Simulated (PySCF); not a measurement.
# Geometry relaxation, with input and output: SiH3Cl

System: SiH3Cl.
Method: RKS PBE0-D4/def2-TZVP, density fitting (PySCF 2.14.0).

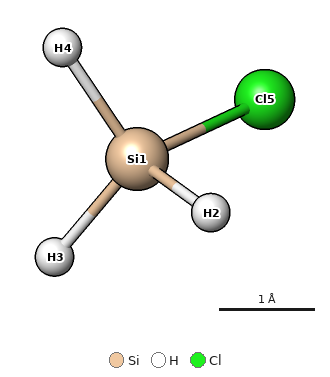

**Figure 1.** The input geometry (ball-and-stick view, seen at a tilt; atoms are numbered from 1 in the order of the input). Bond lengths as drawn: Cl–Si 2.06 Å and H–Si 1.48 Å.

### The input
```python
import json, numpy as np
from pyscf import gto, scf, dft, mp, cc
EV, BOHR = 27.211386245988, 0.529177210903
mol = gto.M(atom="""
Si -0.466566 0.795202 0.146099
H 0.734456 0.428630 0.931403
H -0.133848 0.934649 -1.288496
H -1.549482 -0.191563 0.350560
Cl -1.127966 2.621660 0.829421
""", basis="def2-tzvp", charge=0, spin=0, max_memory=7225, verbose=0)
def mean_field(mol, dm=None):
    mf = dft.RKS(mol, xc="pbe0").density_fit()
    mf.conv_tol = 1e-9; mf.grids.level = 4
    mf.kernel(dm0=dm)
    if not mf.converged: mf = mf.newton().run(mf.mo_coeff, mf.mo_occ)
    assert mf.converged
    return mf
def d4(mol):
    from pyscf.dispersion.dftd4 import DFTD4Dispersion
    real = gto.M(atom=[(mol.atom_pure_symbol(i), mol.atom_coord(i)) for i in range(5)], unit='B', charge=mol.charge, spin=None, basis='def2-svp', verbose=0)
    r = DFTD4Dispersion(real, xc="pbe0", atm=True).get_dispersion(grad=True); return r["energy"], r["gradient"]
def energy_and_gradient(mol, dm=None):
    mf = mean_field(mol, dm); e, g = d4(mol)
    return mf, (mf.e_tot + e) * EV, (mf.nuc_grad_method().kernel()[:5] + g) * EV / BOHR
out = {}
# rational-function steps on a BFGS-updated Hessian; the first Hessian (eV/A^2) comes from GFN2-xTB
H = np.load("h0.npy"); x = mol.atom_coords(unit="A").ravel(); dm = old = None; trust = 0.2; steps = []
for it in range(90):
    mol.set_geom_(x.reshape(-1, 3), unit="A"); mf, e, g = energy_and_gradient(mol, dm); g = g.ravel(); dm = mf.make_rdm1()
    print(f"relax step {it + 1}: E = {e:.6f} eV, largest force component {abs(g).max():.4f} eV/A", flush=True); steps.append([e, x.reshape(-1, 3).tolist(), (-g).reshape(-1, 3).tolist()])
    if abs(g).max() < 0.008: out['converged'] = True; break
    if old is not None:
        s, z = x - old[0], g - old[1]
        if s @ z > 1e-8: H = H + np.outer(z, z) / (s @ z) - np.outer(H @ s, H @ s) / (s @ H @ s)
        trust = max(0.03, trust / 2) if e > old[2] + 1e-4 else min(0.35, trust * 1.3)
    w, V = np.linalg.eigh(H); w = np.maximum(abs(w), 0.08); f = V.T @ g; M = np.diag(np.append(w, 0.0)); M[-1, :-1] = M[:-1, -1] = f
    dx = V @ (-f / (w - np.linalg.eigvalsh(M)[0])); big = np.linalg.norm(dx.reshape(-1, 3), axis=1).max(); dx *= min(1, trust / big)
    old = (x, g, e); x = x + dx
out.update(energy=e, forces=steps[-1][2], positions=steps[-1][1], steps=steps)
out['s2'] = mf.spin_square()[0]; out['nelec'] = mol.nelec
print(f"Total energy {out['energy']:.6f} eV, <S^2> {out['s2']:.4f}")
json.dump(out, open("out.json", "w"), default=float)
```

Launch command:
```bash
OMP_NUM_THREADS=4 python run.py
```

### Output
```
relax step 1: E = -20443.396451 eV, largest force component 0.1733 eV/A
relax step 2: E = -20443.397402 eV, largest force component 0.0930 eV/A
relax step 3: E = -20443.397663 eV, largest force component 0.0074 eV/A
```

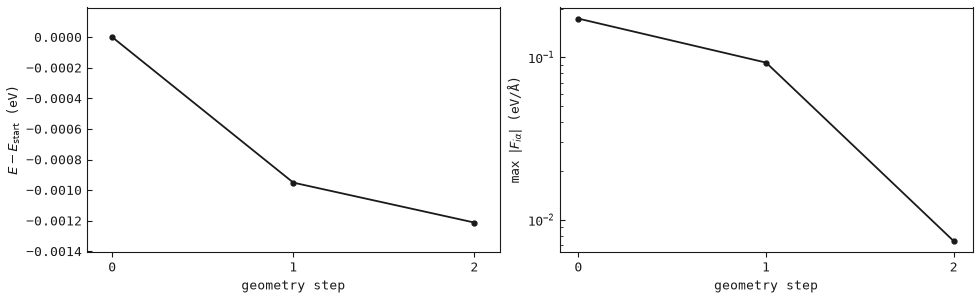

**Figure 2.** Progress of the relaxation, step by step (the first geometry is step 0 here and step 1 in the log). The energy falls by 0.001 eV in 2 geometry steps. Largest force component: 0.17 eV/Å at the start, 0.0074 eV/Å at the end. The atom that moves furthest after the best rigid fit is Si1 (0.010 Å). By element the largest moves are Si 0.010 Å, H 0.007 Å, Cl 0.005 Å. Distances before and after: Si1–Cl5 2.059 → 2.054 Å. (Atoms are counted from 1 in the order of the input.)

```
Total energy -20443.397663 eV, <S^2> 0.0000
```

### Trajectory as extended XYZ (Å, eV, eV/Å), 3 frames, from step=1 to step=3
```
5
Properties=species:S:1:pos:R:3:forces:R:3 step=1 energy=-20443.39645
Si   -0.4666    0.7952    0.1461   -0.0116   0.1733   0.1079
H     0.7345    0.4286    0.9314   -0.0033  -0.0385  -0.0289
H    -0.1338    0.9346   -1.2885    0.0020  -0.0366  -0.0245
H    -1.5495   -0.1916    0.3506    0.0011  -0.0369  -0.0232
Cl   -1.1280    2.6217    0.8294    0.0119  -0.0611  -0.0313
5
Properties=species:S:1:pos:R:3:forces:R:3 step=2 energy=-20443.39740
Si   -0.4678    0.8081    0.1535    0.0174  -0.0930  -0.0485
H     0.7347    0.4207    0.9261   -0.0004   0.0152   0.0100
H    -0.1354    0.9275   -1.2851   -0.0013   0.0151   0.0089
H    -1.5437   -0.1918    0.3455   -0.0015   0.0149   0.0092
Cl   -1.1311    2.6263    0.8287   -0.0142   0.0480   0.0204
5
Properties=species:S:1:pos:R:3:forces:R:3 step=3 energy=-20443.39766
Si   -0.4671    0.8046    0.1514   -0.0043   0.0056   0.0000
H     0.7348    0.4229    0.9276    0.0008   0.0008   0.0012
H    -0.1349    0.9294   -1.2862    0.0002   0.0006   0.0005
H    -1.5455   -0.1911    0.3471    0.0000   0.0006   0.0006
Cl   -1.1305    2.6267    0.8285    0.0033  -0.0074  -0.0024
```

### Results in brief

- outcome: converged
- total energy: −20443.3977 eV
- largest force (length of the vector) at the end: 0.008 eV/Å
- hardware: 4 threads of Oxide Virtual Turin-like, 27 GiB of memory available, shared host
- wall time: 5.8 s (CPU time 20 s)
- peak memory: 0.9 GiB
